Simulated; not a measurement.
**Run report: Si, molecular dynamics (part 1 of 2)**

- system: Si (defect cell, 17 atoms in the cell)
- method: DFT PBE, scalar-relativistic, plane waves, PAW, PAW set soft_1, no spin polarisation

It belongs to a series of runs on one base structure; here: dynamics from the start. Figures and captions count atoms from 1; the log counts them from 0 in places.

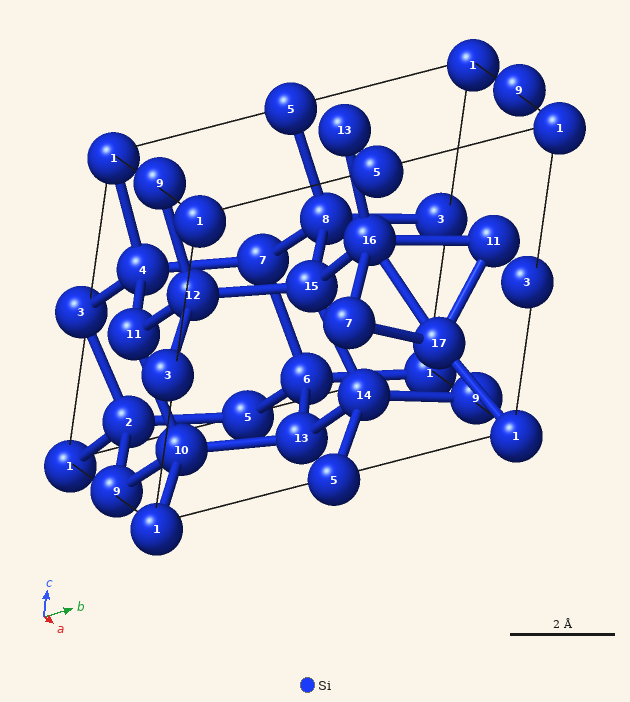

*The starting structure (ball-and-stick view of the cell of the calculation, seen slightly off an axis; atoms are numbered from 1 in the order of the input).*

## Input
```yaml
crystal:
  lattice:
    - [0.0, 5.43, 5.43]
    - [5.43, 0.0, 5.43]
    - [5.43, 5.43, 0.0]
  atoms:
    - { symbol: Si, position: [0.00490787, 0.00882725, -0.02035078] }
    - { symbol: Si, position: [0.12474755, 0.12624555, 0.11309797] }
    - { symbol: Si, position: [-0.01706022, -0.01585417, 0.48347384] }
    - { symbol: Si, position: [0.1091752, 0.10978346, 0.60946912] }
    - { symbol: Si, position: [0.01629223, 0.49684177, -0.00388341] }
    - { symbol: Si, position: [0.15554181, 0.6135224, 0.11189285] }
    - { symbol: Si, position: [0.00564411, 0.47998531, 0.50775992] }
    - { symbol: Si, position: [0.12467116, 0.61380866, 0.6255776] }
    - { symbol: Si, position: [0.49532555, 0.01752276, -0.00366146] }
    - { symbol: Si, position: [0.61113793, 0.15642349, 0.11343205] }
    - { symbol: Si, position: [0.47945208, 0.00820953, 0.50628444] }
    - { symbol: Si, position: [0.61277484, 0.1262751, 0.62560169] }
    - { symbol: Si, position: [0.52154486, 0.52229665, 0.02194866] }
    - { symbol: Si, position: [0.64884939, 0.6500429, 0.14969993] }
    - { symbol: Si, position: [0.4952307, 0.49690524, 0.51725887] }
    - { symbol: Si, position: [0.61058351, 0.61446712, 0.65610855] }
    - { symbol: Si, position: [0.80397224, 0.8030726, 0.30354736] }
basis:
  ecutwfc: 420.0
kpoints:
  mp_grid: { grid: [2, 2, 2] }
hamiltonian:
  xc: pbe
  pseudopotentials: { kind: paw, paw: { folder: soft_1 } }
scf:
  occupations: { method: fermi_dirac, width: 0.02 }
  lower_state_search: "off"
md:
  timestep: 3.0
  n_steps: 200
  ensemble: nvt_nose_hoover
  temperature: 1200.0
  initial_velocities: maxwell_boltzmann
  seed: 937608
  nose_hoover: { tau: 50.0, chain_length: 5 }
```

Command:
```bash
dft run input.yaml --threads 1 --pin off --max-ram 3072MiB --backend cpu --events-out ev --progress --plain --runs-dir out
```

## Log
```
Warning: md: disabling space-group detection — thermal motion breaks the input geometry's symmetry, so no spatial operation reduces the k-mesh or symmetrises the density; time reversal is kept, so that k and −k are solved as one point where they differ and the mesh holds both, and exact exchange and, on two spinor components, a DFT+U term hold to it where the run has them: on two components no moment then forms, and a state that bears one, which a typed moment (crystal.atoms[].spin; refused beside efield: under a hybrid functional) reaches, can lie lower, under hf by electronvolts; crystal.symmetry.detect: false (a key that needs symmetry detection or time reversal refuses this as the deck is read) with time_reversal: false beside it drops time reversal too
Engine: dft, aarch64-unknown-linux-gnu
Pseudopotentials: kind: paw
Pseudopotential: Si, paw, valence charge 4, recommended cutoff 420 eV (normal), [file]
Functional definition: PBE
  parameter kappa = 0.804
  parameter beta = 0.06672455060314922
  exchange = pbe_x(kappa = kappa, mu = beta*pi^2/3)
  correlation = pbe_c(beta = beta)
Crystal: 17 atoms, lattice volume = 320.206 Å³
Basis set: ecut = 420 eV, 6231 PW (Γ), exchange–correlation on 108×108×108 points (8 copies of the dense FFT grid, shifted against one another)
Bands: 51, of which v1, the nominal top of the filled ones, is band 34 counted from 1 (33 counted from 0)
Symmetry: 1 space group operations
k-points: 8
Non-local potential: Si, projectors of the file, l = 0: 2, l = 1: 2, l = 2: 1
PAW form: soft (Blöchl's): semilocal exchange-correlation on the pseudo side does not see the compensation charge
PAW one-centre angular grid: Si, 110 points (default); XC on 64 Gauss nodes
Initial density: superposition of atomic densities (chi_scale 0.1, normalization cell)
Initial wavefunctions: pseudopotential atomic-orbital guess
Functional: x = pbe(κ = 0.804, μ = 0.2195149727645171), c = pbe(β = 0.06672455060314922)
SCF iter   1: F=—  HF=-10805.886124 eV  |F-HF|=—  |Δ(HF+E_count)|=         —  Δρ=4.51e-2  dr2=6.70e0  ethr=3.10e-3  ⟨swp⟩=8.6  Hψ=2347  notcnv=0  defer=29
preconditioner: auto → Resta (q_TF=auto, 2.107 Å⁻¹)  ε∞=5.5  [insulator: Δε(μ)=0.359 eV  Ē_g=8.069 eV  σ=0.020 eV  W_gap=1.00  n_scr=58 (ndim 8)  ℏωp=17.1 eV  f_vac=0.000  D(μ)=0.01/eV (n_scr^D=0)  ε∞_Penn≈5.5]
SCF iter   2: F=—  HF=-10804.734224 eV  |F-HF|=—  |Δ(HF+E_count)|=    1.15e0  Δρ=2.60e-2  dr2=2.14e0  ethr=3.10e-3  ⟨swp⟩=2.5  Hψ=526  notcnv=0  defer=69
SCF iter   3: F=—  HF=-10804.244600 eV  |F-HF|=—  |Δ(HF+E_count)|=   4.90e-1  Δρ=2.57e-3  dr2=3.90e-2  ethr=3.10e-3  ⟨swp⟩=3.0  Hψ=658  notcnv=0  defer=69
SCF iter   4: F=—  HF=-10804.254032 eV  |F-HF|=—  |Δ(HF+E_count)|=   9.43e-3  Δρ=1.19e-3  dr2=5.61e-3  ethr=5.74e-5  ⟨swp⟩=3.4  Hψ=586  notcnv=0  defer=78
SCF iter   5: F=—  HF=-10804.259487 eV  |F-HF|=—  |Δ(HF+E_count)|=   5.46e-3  Δρ=2.01e-4  dr2=4.28e-4  ethr=8.25e-6  ⟨swp⟩=2.0  Hψ=648  notcnv=0  defer=78
SCF iter   6: F=—  HF=-10804.259631 eV  |F-HF|=—  |Δ(HF+E_count)|=   1.43e-4  Δρ=4.57e-5  dr2=7.59e-6  ethr=6.30e-7  ⟨swp⟩=2.0  Hψ=503  notcnv=0  defer=78
SCF iter   7: F=—  HF=-10804.259607 eV  |F-HF|=—  |Δ(HF+E_count)|=   2.36e-5  Δρ=1.02e-5  dr2=7.91e-7  ethr=1.12e-8  ⟨swp⟩=2.0  Hψ=680  notcnv=0  defer=78
SCF iter   8: F=—  HF=-10804.259607 eV  |F-HF|=—  |Δ(HF+E_count)|=   2.45e-7  Δρ=2.51e-6  dr2=4.39e-8  ethr=1.16e-9  ⟨swp⟩=2.1  Hψ=512  notcnv=0  defer=78
SCF iter   9: F=-10804.259607 eV  HF=-10804.259607 eV  |F-HF|=7.09e-10  |Δ(HF+E_count)|=   3.02e-8  Δρ=7.82e-7  dr2=3.96e-9  ethr=2.50e-11  ⟨swp⟩=5.0  Hψ=1316  notcnv=0
SCF 1 converged in 9 iterations: F = -10804.259607 eV  dr2 = 3.96e-9
  greatest PAW one-centre occupation: 0.685 electrons in one spin orbital (limit 2), on the Si atom at site 16 (counted from 0), in its partial waves of l = 0
md step     0: t =     0.00 fs  T =  1200.0 K  F+E_penalty+E_count = -10804.25960726 eV  E_kin = 2.481792 eV  conserved = -10801.77781528 eV  (9 SCF iters)
Initial density: handed on by an earlier stage of this run
Initial wavefunctions: those handed on with the density
iter 1 solved again at ethr=6.97e-5 eV; its pass at ethr=3.10e-3 eV (dr2=4.74e-2 eV) is discarded
SCF iter   1: F=—  HF=-10804.150804 eV  |F-HF|=—  |Δ(HF+E_count)|=         —  Δρ=2.99e-3  dr2=5.41e-2  ethr=6.97e-5  ⟨swp⟩=9.0  Hψ=2657  notcnv=0  defer=6
preconditioner: auto → Resta (q_TF=auto, 2.107 Å⁻¹)  ε∞=5.6  [insulator: Δε(μ)=0.105 eV  Ē_g=7.939 eV  σ=0.020 eV  W_gap=0.84  n_scr=58 (ndim 8)  ℏωp=17.1 eV  f_vac=0.000  D(μ)=2.72/eV (n_scr^D=14)  ε∞_Penn≈5.6]
SCF iter   2: F=—  HF=-10804.139283 eV  |F-HF|=—  |Δ(HF+E_count)|=   1.15e-2  Δρ=1.42e-3  dr2=7.60e-3  ethr=6.97e-5  ⟨swp⟩=4.6  Hψ=753  notcnv=0  defer=10
SCF iter   3: F=—  HF=-10804.137704 eV  |F-HF|=—  |Δ(HF+E_count)|=   1.58e-3  Δρ=2.94e-4  dr2=1.93e-4  ethr=1.12e-5  ⟨swp⟩=3.4  Hψ=653  notcnv=0  defer=10
SCF iter   4: F=—  HF=-10804.137717 eV  |F-HF|=—  |Δ(HF+E_count)|=   1.31e-5  Δρ=5.85e-5  dr2=1.14e-5  ethr=2.84e-7  ⟨swp⟩=2.5  Hψ=683  notcnv=0  defer=10
SCF iter   5: F=—  HF=-10804.137680 eV  |F-HF|=—  |Δ(HF+E_count)|=   3.73e-5  Δρ=1.17e-5  dr2=1.14e-6  ethr=1.68e-8  ⟨swp⟩=2.6  Hψ=609  notcnv=0  defer=10
SCF iter   6: F=—  HF=-10804.137680 eV  |F-HF|=—  |Δ(HF+E_count)|=   2.41e-7  Δρ=4.78e-6  dr2=1.48e-7  ethr=1.68e-9  ⟨swp⟩=2.2  Hψ=544  notcnv=0  defer=10
SCF iter   7: F=-10804.137680 eV  HF=-10804.137680 eV  |F-HF|=4.15e-9  |Δ(HF+E_count)|=   8.14e-8  Δρ=1.16e-6  dr2=7.95e-9  ethr=2.50e-11  ⟨swp⟩=3.1  Hψ=1545  notcnv=0
SCF 2 converged in 7 iterations: F = -10804.137680 eV  dr2 = 7.95e-9
  greatest PAW one-centre occupation: 0.684 electrons in one spin orbital (limit 2), on the Si atom at site 16 (counted from 0), in its partial waves of l = 0
md step     1: t =     3.00 fs  T =  1141.8 K  F+E_penalty+E_count = -10804.13768011 eV  E_kin = 2.361506 eV  conserved = -10801.77627763 eV  (7 SCF iters)
[... from here on the SCF iterations and repeated set-up lines of each step are left out, up to the last step ...]
SCF 3 converged in 7 iterations: F = -10803.803863 eV  dr2 = 6.79e-9
md step     2: t =     6.00 fs  T =   983.4 K  F+E_penalty+E_count = -10803.80386292 eV  E_kin = 2.033733 eV  conserved = -10801.77122984 eV  (7 SCF iters)
md step     3: t =     9.00 fs  T =   763.1 K  F+E_penalty+E_count = -10803.33798082 eV  E_kin = 1.578305 eV  conserved = -10801.76395567 eV  (8 SCF iters)
md step     4: t =    12.00 fs  T =   535.5 K  F+E_penalty+E_count = -10802.85381068 eV  E_kin = 1.107494 eV  conserved = -10801.75642080 eV  (8 SCF iters)
md step     5: t =    15.00 fs  T =   355.3 K  F+E_penalty+E_count = -10802.46799294 eV  E_kin = 0.734746 eV  conserved = -10801.75099033 eV  (5 SCF iters)
md step     6: t =    18.00 fs  T =   261.8 K  F+E_penalty+E_count = -10802.26443796 eV  E_kin = 0.541417 eV  conserved = -10801.74938652 eV  (4 SCF iters)
md step     7: t =    21.00 fs  T =   268.0 K  F+E_penalty+E_count = -10802.26893786 eV  E_kin = 0.554319 eV  conserved = -10801.75172049 eV  (4 SCF iters)
md step     8: t =    24.00 fs  T =   359.8 K  F+E_penalty+E_count = -10802.44693402 eV  E_kin = 0.744191 eV  conserved = -10801.75653034 eV  (5 SCF iters)
md step     9: t =    27.00 fs  T =   504.5 K  F+E_penalty+E_count = -10802.72365119 eV  E_kin = 1.043367 eV  conserved = -10801.76185319 eV  (5 SCF iters)
md step    10: t =    30.00 fs  T =   662.6 K  F+E_penalty+E_count = -10803.01237191 eV  E_kin = 1.370437 eV  conserved = -10801.76621308 eV  (7 SCF iters)
md step    11: t =    33.00 fs  T =   798.2 K  F+E_penalty+E_count = -10803.23727281 eV  E_kin = 1.650730 eV  conserved = -10801.76882630 eV  (5 SCF iters)
md step    12: t =    36.00 fs  T =   884.9 K  F+E_penalty+E_count = -10803.34731537 eV  E_kin = 1.830024 eV  conserved = -10801.76931911 eV  (4 SCF iters)
md step    13: t =    39.00 fs  T =   910.8 K  F+E_penalty+E_count = -10803.32397355 eV  E_kin = 1.883677 eV  conserved = -10801.76765067 eV  (4 SCF iters)
md step    14: t =    42.00 fs  T =   880.3 K  F+E_penalty+E_count = -10803.18323468 eV  E_kin = 1.820669 eV  conserved = -10801.76432591 eV  (5 SCF iters)
md step    15: t =    45.00 fs  T =   811.7 K  F+E_penalty+E_count = -10802.96879152 eV  E_kin = 1.678751 eV  conserved = -10801.76043667 eV  (4 SCF iters)
md step    16: t =    48.00 fs  T =   729.9 K  F+E_penalty+E_count = -10802.73586443 eV  E_kin = 1.509616 eV  conserved = -10801.75723092 eV  (5 SCF iters)
md step    17: t =    51.00 fs  T =   658.0 K  F+E_penalty+E_count = -10802.53245043 eV  E_kin = 1.360869 eV  conserved = -10801.75517976 eV  (5 SCF iters)
md step    18: t =    54.00 fs  T =   611.9 K  F+E_penalty+E_count = -10802.39003088 eV  E_kin = 1.265560 eV  conserved = -10801.75434440 eV  (6 SCF iters)
md step    19: t =    57.00 fs  T =   598.4 K  F+E_penalty+E_count = -10802.32010478 eV  E_kin = 1.237493 eV  conserved = -10801.75468933 eV  (6 SCF iters)
md step    20: t =    60.00 fs  T =   616.8 K  F+E_penalty+E_count = -10802.31817791 eV  E_kin = 1.275728 eV  conserved = -10801.75485938 eV  (7 SCF iters)
md step    21: t =    63.00 fs  T =   664.0 K  F+E_penalty+E_count = -10802.37645448 eV  E_kin = 1.373342 eV  conserved = -10801.75574446 eV  (7 SCF iters)
md step    22: t =    66.00 fs  T =   732.6 K  F+E_penalty+E_count = -10802.47821426 eV  E_kin = 1.515050 eV  conserved = -10801.75706611 eV  (7 SCF iters)
md step    23: t =    69.00 fs  T =   809.5 K  F+E_penalty+E_count = -10802.59685102 eV  E_kin = 1.674204 eV  conserved = -10801.75925357 eV  (6 SCF iters)
md step    24: t =    72.00 fs  T =   874.7 K  F+E_penalty+E_count = -10802.69098443 eV  E_kin = 1.809119 eV  conserved = -10801.76212725 eV  (6 SCF iters)
md step    25: t =    75.00 fs  T =   902.2 K  F+E_penalty+E_count = -10802.70716460 eV  E_kin = 1.865899 eV  conserved = -10801.76481889 eV  (6 SCF iters)
md step    26: t =    78.00 fs  T =   870.8 K  F+E_penalty+E_count = -10802.60062405 eV  E_kin = 1.801054 eV  conserved = -10801.76430766 eV  (7 SCF iters)
md step    27: t =    81.00 fs  T =   781.4 K  F+E_penalty+E_count = -10802.37347974 eV  E_kin = 1.616018 eV  conserved = -10801.75981639 eV  (6 SCF iters)
md step    28: t =    84.00 fs  T =   661.7 K  F+E_penalty+E_count = -10802.08626489 eV  E_kin = 1.368520 eV  conserved = -10801.75356861 eV  (6 SCF iters)
md step    29: t =    87.00 fs  T =   554.6 K  F+E_penalty+E_count = -10801.82923853 eV  E_kin = 1.146961 eV  conserved = -10801.74798230 eV  (6 SCF iters)
md step    30: t =    90.00 fs  T =   499.0 K  F+E_penalty+E_count = -10801.68347693 eV  E_kin = 1.031970 eV  conserved = -10801.74537078 eV  (7 SCF iters)
md step    31: t =    93.00 fs  T =   515.9 K  F+E_penalty+E_count = -10801.68921161 eV  E_kin = 1.066930 eV  conserved = -10801.74586032 eV  (6 SCF iters)
md step    32: t =    96.00 fs  T =   603.9 K  F+E_penalty+E_count = -10801.83878953 eV  E_kin = 1.248906 eV  conserved = -10801.74893455 eV  (5 SCF iters)
md step    33: t =    99.00 fs  T =   741.4 K  F+E_penalty+E_count = -10802.08281541 eV  E_kin = 1.533397 eV  conserved = -10801.75343499 eV  (5 SCF iters)
md step    34: t =   102.00 fs  T =   894.3 K  F+E_penalty+E_count = -10802.34727969 eV  E_kin = 1.849622 eV  conserved = -10801.75764054 eV  (5 SCF iters)
md step    35: t =   105.00 fs  T =  1027.1 K  F+E_penalty+E_count = -10802.55912731 eV  E_kin = 2.124208 eV  conserved = -10801.76020621 eV  (6 SCF iters)
md step    36: t =   108.00 fs  T =  1112.6 K  F+E_penalty+E_count = -10802.66685189 eV  E_kin = 2.301038 eV  conserved = -10801.76151584 eV  (6 SCF iters)
md step    37: t =   111.00 fs  T =  1135.2 K  F+E_penalty+E_count = -10802.64290863 eV  E_kin = 2.347863 eV  conserved = -10801.76114072 eV  (6 SCF iters)
md step    38: t =   114.00 fs  T =  1093.7 K  F+E_penalty+E_count = -10802.48881266 eV  E_kin = 2.262034 eV  conserved = -10801.75890687 eV  (6 SCF iters)
md step    39: t =   117.00 fs  T =  1004.6 K  F+E_penalty+E_count = -10802.24056070 eV  E_kin = 2.077743 eV  conserved = -10801.75418488 eV  (7 SCF iters)
md step    40: t =   120.00 fs  T =   900.8 K  F+E_penalty+E_count = -10801.96853770 eV  E_kin = 1.863030 eV  conserved = -10801.74908708 eV  (7 SCF iters)
md step    41: t =   123.00 fs  T =   819.3 K  F+E_penalty+E_count = -10801.74994738 eV  E_kin = 1.694508 eV  conserved = -10801.74579631 eV  (6 SCF iters)
md step    42: t =   126.00 fs  T =   785.1 K  F+E_penalty+E_count = -10801.63444536 eV  E_kin = 1.623636 eV  conserved = -10801.74520039 eV  (6 SCF iters)
md step    43: t =   129.00 fs  T =   802.6 K  F+E_penalty+E_count = -10801.62838363 eV  E_kin = 1.659996 eV  conserved = -10801.74699344 eV  (6 SCF iters)
md step    44: t =   132.00 fs  T =   859.2 K  F+E_penalty+E_count = -10801.70077486 eV  E_kin = 1.777045 eV  conserved = -10801.74900233 eV  (6 SCF iters)
md step    45: t =   135.00 fs  T =   936.4 K  F+E_penalty+E_count = -10801.81148615 eV  E_kin = 1.936709 eV  conserved = -10801.75019206 eV  (5 SCF iters)
md step    46: t =   138.00 fs  T =  1018.7 K  F+E_penalty+E_count = -10801.92899180 eV  E_kin = 2.106847 eV  conserved = -10801.75091668 eV  (6 SCF iters)
md step    47: t =   141.00 fs  T =  1093.9 K  F+E_penalty+E_count = -10802.02944229 eV  E_kin = 2.262288 eV  conserved = -10801.75128441 eV  (6 SCF iters)
md step    48: t =   144.00 fs  T =  1151.7 K  F+E_penalty+E_count = -10802.09397450 eV  E_kin = 2.381999 eV  conserved = -10801.75170863 eV  (6 SCF iters)
md step    49: t =   147.00 fs  T =  1182.4 K  F+E_penalty+E_count = -10802.10399390 eV  E_kin = 2.445362 eV  conserved = -10801.75231818 eV  (7 SCF iters)
md step    50: t =   150.00 fs  T =  1179.0 K  F+E_penalty+E_count = -10802.04520889 eV  E_kin = 2.438322 eV  conserved = -10801.75124334 eV  (7 SCF iters)
md step    51: t =   153.00 fs  T =  1147.2 K  F+E_penalty+E_count = -10801.92975875 eV  E_kin = 2.372544 eV  conserved = -10801.74807827 eV  (6 SCF iters)
md step    52: t =   156.00 fs  T =  1107.1 K  F+E_penalty+E_count = -10801.80058706 eV  E_kin = 2.289671 eV  conserved = -10801.74431125 eV  (5 SCF iters)
md step    53: t =   159.00 fs  T =  1083.6 K  F+E_penalty+E_count = -10801.70988552 eV  E_kin = 2.240984 eV  conserved = -10801.74195291 eV  (6 SCF iters)
md step    54: t =   162.00 fs  T =  1092.0 K  F+E_penalty+E_count = -10801.68919562 eV  E_kin = 2.258365 eV  conserved = -10801.74213444 eV  (6 SCF iters)
md step    55: t =   165.00 fs  T =  1131.1 K  F+E_penalty+E_count = -10801.73413093 eV  E_kin = 2.339275 eV  conserved = -10801.74419607 eV  (6 SCF iters)
md step    56: t =   168.00 fs  T =  1186.5 K  F+E_penalty+E_count = -10801.81301625 eV  E_kin = 2.453904 eV  conserved = -10801.74669582 eV  (6 SCF iters)
md step    57: t =   171.00 fs  T =  1241.0 K  F+E_penalty+E_count = -10801.88887108 eV  E_kin = 2.566634 eV  conserved = -10801.74785282 eV  (6 SCF iters)
md step    58: t =   174.00 fs  T =  1284.7 K  F+E_penalty+E_count = -10801.94187447 eV  E_kin = 2.656937 eV  conserved = -10801.74746123 eV  (7 SCF iters)
md step    59: t =   177.00 fs  T =  1313.4 K  F+E_penalty+E_count = -10801.96760938 eV  E_kin = 2.716393 eV  conserved = -10801.74857209 eV  (6 SCF iters)
md step    60: t =   180.00 fs  T =  1322.6 K  F+E_penalty+E_count = -10801.95450935 eV  E_kin = 2.735292 eV  conserved = -10801.74856779 eV  (7 SCF iters)
md step    61: t =   183.00 fs  T =  1312.9 K  F+E_penalty+E_count = -10801.90395800 eV  E_kin = 2.715191 eV  conserved = -10801.74688232 eV  (7 SCF iters)
md step    62: t =   186.00 fs  T =  1293.2 K  F+E_penalty+E_count = -10801.83657485 eV  E_kin = 2.674488 eV  conserved = -10801.74582928 eV  (6 SCF iters)
md step    63: t =   189.00 fs  T =  1273.0 K  F+E_penalty+E_count = -10801.77084645 eV  E_kin = 2.632758 eV  conserved = -10801.74477610 eV  (7 SCF iters)
md step    64: t =   192.00 fs  T =  1260.5 K  F+E_penalty+E_count = -10801.72341996 eV  E_kin = 2.606855 eV  conserved = -10801.74410027 eV  (6 SCF iters)
md step    65: t =   195.00 fs  T =  1260.5 K  F+E_penalty+E_count = -10801.70489148 eV  E_kin = 2.606999 eV  conserved = -10801.74468899 eV  (7 SCF iters)
md step    66: t =   198.00 fs  T =  1271.9 K  F+E_penalty+E_count = -10801.71104825 eV  E_kin = 2.630490 eV  conserved = -10801.74532045 eV  (7 SCF iters)
md step    67: t =   201.00 fs  T =  1289.6 K  F+E_penalty+E_count = -10801.73215587 eV  E_kin = 2.667066 eV  conserved = -10801.74655270 eV  (6 SCF iters)
md step    68: t =   204.00 fs  T =  1306.5 K  F+E_penalty+E_count = -10801.75179941 eV  E_kin = 2.701960 eV  conserved = -10801.74655149 eV  (7 SCF iters)
md step    69: t =   207.00 fs  T =  1318.5 K  F+E_penalty+E_count = -10801.76324084 eV  E_kin = 2.726884 eV  conserved = -10801.74660673 eV  (6 SCF iters)
md step    70: t =   210.00 fs  T =  1326.6 K  F+E_penalty+E_count = -10801.76786062 eV  E_kin = 2.743625 eV  conserved = -10801.74609491 eV  (7 SCF iters)
md step    71: t =   213.00 fs  T =  1333.3 K  F+E_penalty+E_count = -10801.77166811 eV  E_kin = 2.757512 eV  conserved = -10801.74556155 eV  (6 SCF iters)
md step    72: t =   216.00 fs  T =  1340.2 K  F+E_penalty+E_count = -10801.77879072 eV  E_kin = 2.771654 eV  conserved = -10801.74591905 eV  (5 SCF iters)
```

Cost: the PBE dynamics run behind this (17 atoms in its input) took 17 min of wall time on one thread of Arm Neoverse V1, with a peak memory of 0.57 GiB. The host was shared, and the program was a development build.
